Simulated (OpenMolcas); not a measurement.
**CH5BOS (SMILES COBS): a chain of runs**

Wanted: the energy (HF/ANO-S-VDZ), then the excited states (CIS(24,42)/ANO-S-VDZ) of CH5BOS. 

Program for the calculation: OpenMolcas 26.06.

## (1) Starting point

CH5BOS: 9 atoms, total charge 0, spin state singlet. SMILES: `COBS`. Geometry: relaxed at PBE0-D4/def2-TZVP. This is one conformer, not always the lowest.

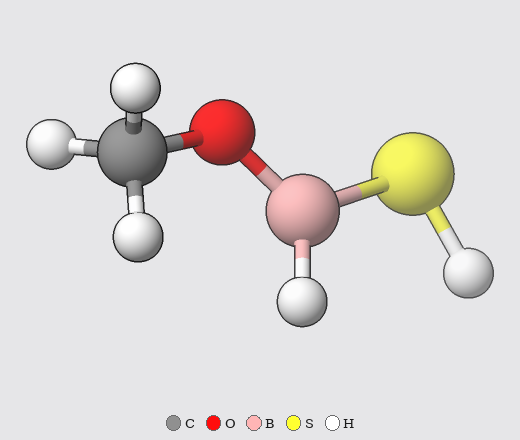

Viewed from a chosen angle; carbon grey, oxygen red, boron pink, sulfur yellow, hydrogen white.

## (2) The energy at HF/ANO-S-VDZ (RICD fitting) (run 1)

Contents of mol.xyz:

```xyz
9

C      0.569500     0.756200    -1.208400
O      0.058000     0.724300     0.107400
B     -0.311900    -0.424400     0.697800
S     -0.950000    -0.317900     2.384900
H      0.616800    -0.246400    -1.642400
H     -0.075000     1.387200    -1.823700
H      1.571200     1.190000    -1.188400
H     -0.226000    -1.480600     0.136800
H     -1.164300    -1.634700     2.518700
```

Contents of step1.input:

```
* CH5BOS Hartree-Fock

&GATEWAY
  Coord=mol.xyz
  Basis=ANO-S-VDZ
  Group=NoSym
  RICD

&SEWARD

&SCF
  PrOrbitals=1
```

Command:

```console
export MOLCAS_MEM=1860
pymolcas step1.input > step1.log
```

What it wrote:

```text
--- Start Module: gateway ---
[...]
--- Stop Module: gateway /rc=_RC_ALL_IS_WELL_ ---
--- Start Module: seward ---
[...]
      Basis functions           50
--- Stop Module: seward /rc=_RC_ALL_IS_WELL_ ---
--- Start Module: scf ---
[...]
       Convergence after  11 Iterations
[...]
::    Total SCF energy                               -537.8265830658
[...]
      Total spin, S                                     0.0000000000
[...]
      Total electronic charge=   40.000000
      Total            charge=   -0.000000
[...]
      Dipole Moment (debye):
      Origin of the operator (angstrom)=   -0.3331    0.0662    0.9095
                   X=  9.3585E-01               Y= -1.9342E+00               Z= -3.0446E+00           Total=  3.7265E+00
      Quadrupole Moment (debye*angstrom):
[...]
--- Stop Module: scf /rc=_RC_ALL_IS_WELL_ ---
[...]
```

Run time: 1.4 s. Hardware: 1 thread of Intel Xeon 6975P-C (Granite Rapids), shared host; peak memory 0.079 GiB.

## (3) The vertical excitations at CIS(24,42)/ANO-S-VDZ (RICD fitting) (run 2)

mol.xyz is that of step 2.

Contents of step2.inp:

```
&GATEWAY
Coord=mol.xyz
Basis=ANO-S-VDZ
Group=NoSym
RICD
&SEWARD
&RASSCF
FileOrb=$CurrDir/step1.ScfOrb
Spin=1
Nactel=24 1 1
Inactive=8
Ras1=12
Ras2=0
Ras3=30
CIRoot=5 5 1
OrbListing=Few
OrbAppear=Compact
CIOnly
```

Command:

```console
export MOLCAS_MEM=1860
pymolcas step2.inp > step2.log
```

What it wrote, shortened:

```text
--- Start Module: gateway ---
[...]
--- Start Module: seward ---
[...]
      Basis functions           50
[...]
      Number of active orbitals                 42
[...]
      Spin quantum number                      0.0
[...]
      Active orbitals                           42
[...]
      Number of CSFs                           361
[...]
      Number of root(s) required                 5
[...]
      Natural orbitals and occupation numbers for root  1
      sym 1:   2.000000   2.000000   2.000000   2.000000   2.000000   2.000000   2.000000   2.000000   2.000000   2.000000
               2.000000   2.000000  -0.000000  -0.000000  -0.000000  -0.000000  -0.000000  -0.000000  -0.000000  -0.000000
              -0.000000  -0.000000  -0.000000  -0.000000  -0.000000  -0.000000   0.000000  -0.000000  -0.000000  -0.000000
              -0.000000  -0.000000  -0.000000  -0.000000  -0.000000  -0.000000  -0.000000  -0.000000  -0.000000  -0.000000
[...]
      Natural orbitals and occupation numbers for root  2
      sym 1:   2.000000   1.999987   2.000000   2.000000   1.999994   1.999978   2.000000   1.999481   1.999999   1.998746
               1.999796   1.002020   0.000519   0.997980  -0.000000   0.000022   0.001254   0.000204  -0.000000   0.000000
               0.000001   0.000000   0.000000  -0.000000  -0.000000  -0.000000   0.000013  -0.000000  -0.000000   0.000000
               0.000000   0.000000   0.000006  -0.000000   0.000000   0.000000  -0.000000  -0.000000   0.000000  -0.000000
[...]
      Natural orbitals and occupation numbers for root  3
      sym 1:   1.999980   1.999356   1.999889   1.999881   1.998964   1.999767   1.999678   1.993747   1.997944   1.999210
               1.968772   1.042812   0.957188   0.002056  -0.000000  -0.000000   0.001036   0.000233   0.031228   0.000020
               0.000790   0.000644  -0.000000   0.006253   0.000322  -0.000000  -0.000000  -0.000000  -0.000000   0.000111
               0.000119  -0.000000  -0.000000  -0.000000  -0.000000  -0.000000  -0.000000  -0.000000  -0.000000  -0.000000
[...]
::    RASSCF root number  1 Total energy:   -537.82658348
::    RASSCF root number  2 Total energy:   -537.56167445
::    RASSCF root number  3 Total energy:   -537.53490855
::    RASSCF root number  4 Total energy:   -537.53365535
::    RASSCF root number  5 Total energy:   -537.49828347
[...]
      Total electronic charge=   40.000000
      Total            charge=   -0.000000
[...]
```

Run time: 4.2 s. Hardware: 1 thread of Intel Xeon 6975P-C (Granite Rapids), shared host; peak memory 0.081 GiB.

The roots found:

| excited state | energy (eV) |
| --- | --- |
| 1 | 7.209 |
| 2 | 7.937 |
| 3 | 7.971 |
| 4 | 8.934 |

## (4) Outcome

| quantity | value |
| --- | --- |
| run 1, HF/ANO-S-VDZ: total energy | -537.82658 Eh |
| run 1, HF/ANO-S-VDZ: dipole moment | 3.73 D |
| run 1, HF/ANO-S-VDZ: HOMO energy | -10.49 eV |
| run 1, HF/ANO-S-VDZ: LUMO energy | 2.27 eV |
| run 1, HF/ANO-S-VDZ: HOMO–LUMO gap | 12.75 eV |
| run 2, CIS(24,42)/ANO-S-VDZ: ground-state or mean-field energy | -537.82658 Eh |
| run 2, CIS(24,42)/ANO-S-VDZ: dipole moment (CI density) | 3.73 D |
| run 2, CIS(24,42)/ANO-S-VDZ: lowest excitation energy within this active space | 7.21 eV |

**Reading.** The basis has no diffuse functions, so Rydberg states are missing or pushed up, and the true lowest state may lie lower.
